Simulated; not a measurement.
# C6H12 (cis-3-Methyl-2-pentene) at PBE/6-31G(d) (spherical functions)

What is the energy change on altering one bond length of C6H12 (cis-3-Methyl-2-pentene) at PBE/6-31G* (spherical functions)? 

Program for the calculation: unnamed code.

28 further runs of the same task are left out: 28 set aside as unsound or not needed. Runs told in other sessions of the task aren't counted.

**1. The system as given**

C6H12 has 18 atoms, charge 0, and is taken as a singlet. As SMILES, `C/C=C(/C)CC`. The coordinates come from a PBE0-D4/def2-TZVP relaxation. This is one conformer, not always the lowest.

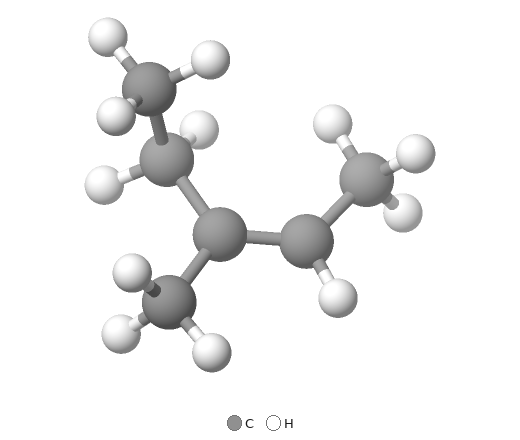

Viewed from a chosen angle; carbon grey, hydrogen white.

**2. The energy at PBE/6-31G(d) (spherical functions)**

File run.yaml:

```yaml
crystal:
  periodic: [false, false, false]
  atoms:
    - {symbol: C, position_ang: [1.207400, 1.766300, 0.878130]}
    - {symbol: C, position_ang: [1.349460, 0.448920, 0.194670]}
    - {symbol: C, position_ang: [0.398970, -0.257520, -0.418230]}
    - {symbol: C, position_ang: [0.709120, -1.582280, -1.043900]}
    - {symbol: C, position_ang: [-1.036960, 0.176760, -0.515730]}
    - {symbol: C, position_ang: [-1.915700, -0.451790, 0.562490]}
    - {symbol: H, position_ang: [1.881930, 2.509940, 0.441000]}
    - {symbol: H, position_ang: [0.193250, 2.163380, 0.829630]}
    - {symbol: H, position_ang: [1.479400, 1.685270, 1.935850]}
    - {symbol: H, position_ang: [2.351730, 0.023700, 0.213490]}
    - {symbol: H, position_ang: [0.074920, -2.375120, -0.633130]}
    - {symbol: H, position_ang: [1.750320, -1.868680, -0.888130]}
    - {symbol: H, position_ang: [0.517170, -1.557920, -2.122300]}
    - {symbol: H, position_ang: [-1.423260, -0.104730, -1.501900]}
    - {symbol: H, position_ang: [-1.116370, 1.264390, -0.456970]}
    - {symbol: H, position_ang: [-2.961120, -0.158530, 0.439640]}
    - {symbol: H, position_ang: [-1.589200, -0.139170, 1.556930]}
    - {symbol: H, position_ang: [-1.871050, -1.542940, 0.528420]}
basis:
  gaussian:
    orbitals: 6-31G_st_-spherical.json
hamiltonian:
  xc: pbe
accuracy: high
output:
  orbitals: {seedname: orbitals}
```

The basis set 6-31G* is read from a file made from the Basis Set Exchange's data (not shown).

Command:

```
$ dft run run.yaml --threads 1 --pin off --max-ram 3480MiB --events-out events.jsonl --progress --plain --runs-dir runs
```

Log:

```text
Warning: RAYON_NUM_THREADS=1 ignored (pool sized by the plan → 1); use --threads N
Functional definition: PBE
  name "PBE"
  parameter kappa = 0.804
  parameter beta = 0.06672455060314922
  exchange = pbe_x(kappa = kappa, mu = beta*pi^2/3)
  correlation = pbe_c(beta = beta)
2811 factors; integrals over basis functions are off by at most 4.4e-9 eV
mean field evaluation 1: about -6393.8615 eV, gradient 7.5e1 eV
mean field evaluation 2: about -6379.6495 eV, gradient 1.0e2 eV
mean field evaluation 4: about -6408.0791 eV, gradient 8.8e0 eV
mean field evaluation 8: about -6408.2558 eV, gradient 1.0e-1 eV
mean field evaluation 16: about -6408.2558 eV, gradient 1.2e-5 eV
mean field -6408.25584771 eV, -235.4990587315 hartree, gradient 2.5e-8 eV, S^2 0.000000; 0 other end points of the search recorded, 0 dependent functions left out
reference -6408.25585061 eV, -235.4990588383 hartree; 24, 24 occupied and 84, 84 virtual orbitals, 2811 factors
Total energy: -6408.25585061 eV, -235.4990588383 hartree
```

It took 13 s on 1 thread of Arm Neoverse V2, shared host; peak memory 0.37 GiB.

**3. The distorted shape, same level**

File input.yaml:

```yaml
crystal:
  periodic: [false, false, false]
  atoms:
    - {symbol: C, position_ang: [1.714748, 2.400557, 0.549522]}
    - {symbol: C, position_ang: [1.856808, 1.083177, -0.133938]}
    - {symbol: C, position_ang: [0.906318, 0.376737, -0.746838]}
    - {symbol: C, position_ang: [1.216468, -0.948023, -1.372508]}
    - {symbol: C, position_ang: [-0.529612, 0.811017, -0.844338]}
    - {symbol: C, position_ang: [-1.408352, 0.182467, 0.233882]}
    - {symbol: H, position_ang: [2.389278, 3.144197, 0.112392]}
    - {symbol: H, position_ang: [0.700598, 2.797637, 0.501022]}
    - {symbol: H, position_ang: [1.986748, 2.319527, 1.607242]}
    - {symbol: H, position_ang: [2.859078, 0.657957, -0.115118]}
    - {symbol: H, position_ang: [0.074920, -2.375120, -0.633130]}
    - {symbol: H, position_ang: [2.257668, -1.234423, -1.216738]}
    - {symbol: H, position_ang: [1.024518, -0.923663, -2.450908]}
    - {symbol: H, position_ang: [-0.915912, 0.529527, -1.830508]}
    - {symbol: H, position_ang: [-0.609022, 1.898647, -0.785578]}
    - {symbol: H, position_ang: [-2.453772, 0.475727, 0.111032]}
    - {symbol: H, position_ang: [-1.081852, 0.495087, 1.228322]}
    - {symbol: H, position_ang: [-1.363702, -0.908683, 0.199812]}
basis:
  gaussian: {orbitals: 6-31G_st_-spherical.json}
hamiltonian: {xc: {name: PBE}}
accuracy: high
output: {orbitals: {seedname: orbitals}}
```

The basis set 6-31G* is read from a file made from the Basis Set Exchange's data (not shown).

Command:

```
$ dft run input.yaml --threads 1 --pin off --max-ram 3480MiB --events-out events.jsonl --progress --plain --runs-dir runs
```

Log:

```text
Warning: RAYON_NUM_THREADS=1 ignored (pool sized by the plan → 1); use --threads N
[... 6 set-up lines as earlier in the session ...]
2822 factors; integrals over basis functions are off by at most 3.9e-9 eV
mean field evaluation 1: about -6388.0849 eV, gradient 7.8e1 eV
mean field evaluation 2: about -6361.4444 eV, gradient 1.2e2 eV
mean field evaluation 4: about -6404.5495 eV, gradient 1.4e1 eV
mean field evaluation 8: about -6405.2579 eV, gradient 1.9e-1 eV
mean field evaluation 16: about -6405.2384 eV, gradient 1.0e-4 eV
mean field -6405.23838017 eV, -235.3881688449 hartree, gradient 1.4e-8 eV, S^2 0.000000; 0 other end points of the search recorded, 0 dependent functions left out
reference -6405.23838319 eV, -235.3881689556 hartree; 24, 24 occupied and 84, 84 virtual orbitals, 2822 factors
Total energy: -6405.23838319 eV, -235.3881689556 hartree
```

Run time: 13 s. Hardware: 1 thread of Arm Neoverse V2, shared host; peak memory 0.38 GiB.

**4. Outcome**

Level: PBE/6-31G* (spherical functions).

```
                                                          quantity          value
                                         first shape: total energy  -235.49906 Eh
                                          first shape: HOMO energy       -5.20 eV
                                          first shape: LUMO energy        0.22 eV
                                        first shape: HOMO–LUMO gap        5.42 eV
                                     distorted shape: total energy  -235.38817 Eh
                                      distorted shape: HOMO energy       -5.37 eV
                                      distorted shape: LUMO energy       -2.22 eV
                                    distorted shape: HOMO–LUMO gap        3.15 eV
energy change with the C4–H11 bond stretched from 1.095 to 1.971 Å       3.017 eV
```

**Reading.** One bond (distorted shape) is far stretched, which a spin-restricted single reference describes badly; a broken-symmetry solution may lie lower. With the C4–H11 bond stretched from 1.095 to 1.971 Å the energy rises by 3.02 eV (291 kJ/mol). The first shape isn't relaxed at this level, so the change isn't measured from a minimum. A restricted reference can't describe the breaking bond well at this length.
